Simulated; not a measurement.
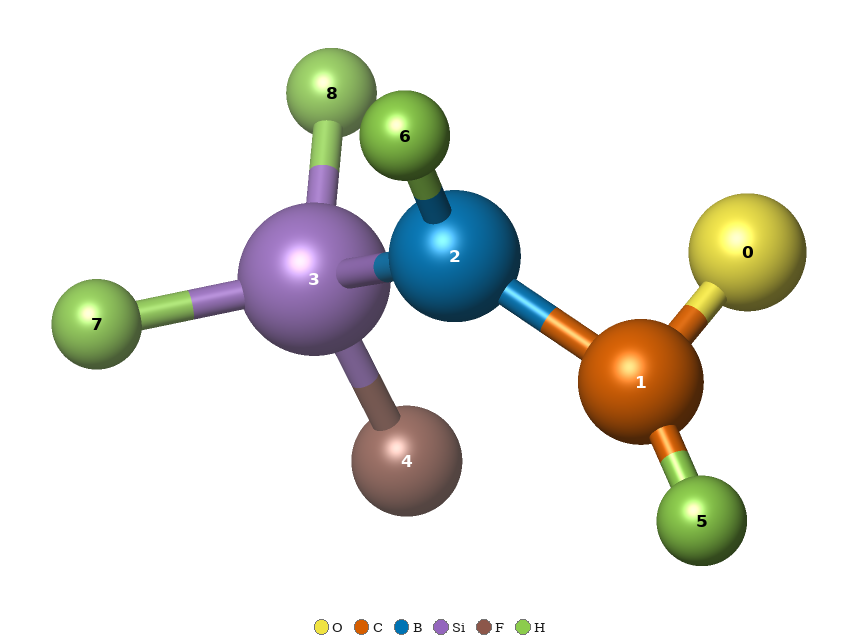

Starting geometry of the run. Atoms are numbered from 0, in the order of the input.

Input:

```yaml
crystal:
  periodic: [false, false, false]
  atoms:
    - {symbol: O, position_ang: [-0.789457, 0.780354, 1.703762]}
    - {symbol: C, position_ang: [-0.128335, 1.442074, 0.910398]}
    - {symbol: B, position_ang: [0.628067, 0.188738, 0.495808]}
    - {symbol: Si, position_ang: [-0.077187, -1.007602, -0.944994]}
    - {symbol: F, position_ang: [-1.360768, -0.349177, -1.659654]}
    - {symbol: H, position_ang: [-0.262375, 2.524966, 0.778467]}
    - {symbol: H, position_ang: [1.608668, -0.084915, 1.121736]}
    - {symbol: H, position_ang: [0.963988, -1.202597, -1.991903]}
    - {symbol: H, position_ang: [-0.494200, -2.338142, -0.430919]}
basis:
  gaussian: {orbitals: "6-31G*"}
hamiltonian: {xc: {name: PBE}, dispersion: d3bjatm}
md: {timestep: 0.5 fs, n_steps: 30, ensemble: nvt_nose_hoover, temperature: 1500, initial_velocities: maxwell_boltzmann, seed: 451}
```

Command:

```sh
dft run in.yaml --threads 2 --pin off --events-out ev --progress --plain --max-ram 4352MiB
```

Output (its end):

```
mean field -14407.37347057 eV, -529.4612093750 hartree, gradient 1.3e-5 eV, S^2 0.000000; 1 other end points of the search recorded, 0 dependent functions left out
the calculation of the forces begins
reference -14407.37350436 eV, -529.4612106167 hartree; 23, 23 occupied and 64, 64 virtual orbitals, 949 factors
md step    30: t =    15.00 fs  T =   988.1 K  F+E_penalty+E_count = -14407.53971200 eV  E_kin = 0.894016 eV  conserved = -14406.65089961 eV  (29 SCF iters, 3 dispersion substeps)
Total energy: -14407.53974579 eV, -529.4673198764 hartree
Atom 0 at    -0.777141     0.935576     1.960990 Å, force     0.293899     0.523079    -1.407075 eV/Å
Atom 1 at    -0.198672     1.414654     0.954427 Å, force     0.880935     1.249903     0.808440 eV/Å
Atom 2 at     0.538169     0.166747     0.342289 Å, force    -0.242089     0.899134     1.158176 eV/Å
Atom 3 at    -0.048571    -1.055356    -1.004260 Å, force    -1.135937    -0.674159    -0.092895 eV/Å
Atom 4 at    -1.323156    -0.367245    -1.713819 Å, force    -0.541801     0.315483    -0.974003 eV/Å
Atom 5 at    -0.117209     2.623303     0.741104 Å, force    -0.519769    -2.286661     0.350306 eV/Å
Atom 6 at     1.505570    -0.259574     0.876225 Å, force     0.626295     0.265080     0.463181 eV/Å
Atom 7 at     1.117084    -1.321285    -1.859433 Å, force     0.439046     0.009264    -0.614777 eV/Å
Atom 8 at    -0.588852    -2.373197    -0.569354 Å, force     0.199422    -0.301124     0.308646 eV/Å
Dipole moment:     0.375667     0.131679    -0.115791 e Å
```

The run converged.

Cost: the run behind this (9 atoms in its input) needed 46 s on 2 threads of Arm Neoverse V1. The host was shared, so the time is rough. The program was a development build.
